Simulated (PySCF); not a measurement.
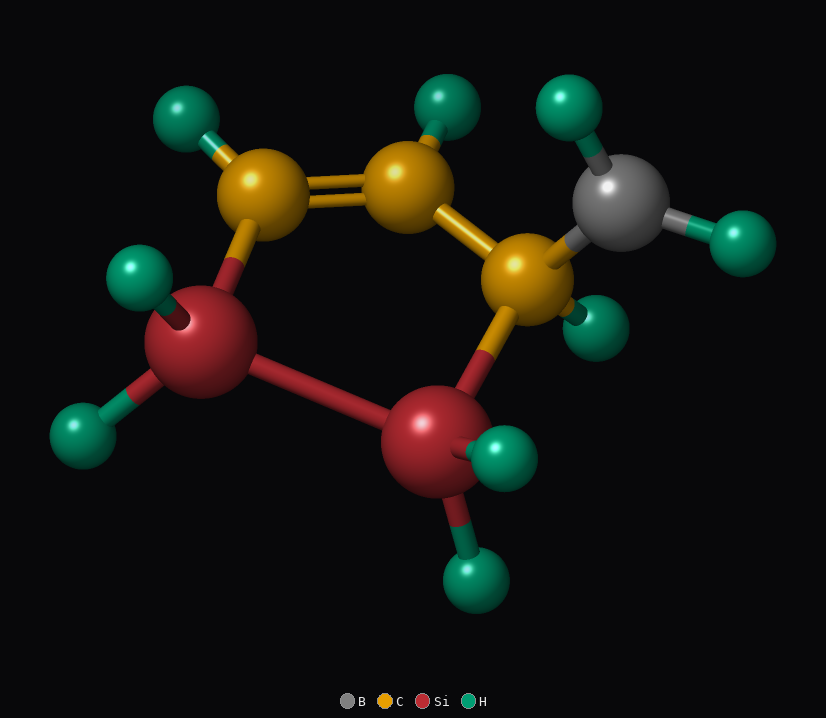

The geometry was computed by an optimisation with GFN2-xTB. No frequency run is at hand to confirm it as a minimum. Level of theory: B3LYP/def2-SVPD, gas phase (PySCF 2.14.0). Excitations: vertical, linear response.

What does the calculation give?

The species is C₃H₉BSi₂ (`B[C@@H]1C=C[SiH2][SiH2]1`).
- dipole moment: 0.86 D
- HOMO energy (Kohn–Sham orbital): −7.14 eV
- LUMO energy (Kohn–Sham orbital): −1.56 eV
- HOMO–LUMO gap: 5.59 eV
- mean static polarisability: 103.0 bohr³
- lowest vertical singlet excitation: 4.62 eV
- its oscillator strength: 0.003
- brightest of the 8 lowest singlets: 6.13 eV
- its oscillator strength: 0.12

The geometry is semi-empirical. Around B, Si such bond lengths and angles can be off by a tenth of an ångström or more and by several degrees, and values that hang on the shape move with them.

The TDDFT B3LYP/def2-SVPD run behind this (15 atoms in its input) took 38 s (wall time) on one thread of Arm Neoverse V1, with a peak memory of 0.75 GiB. The host was shared with other jobs.
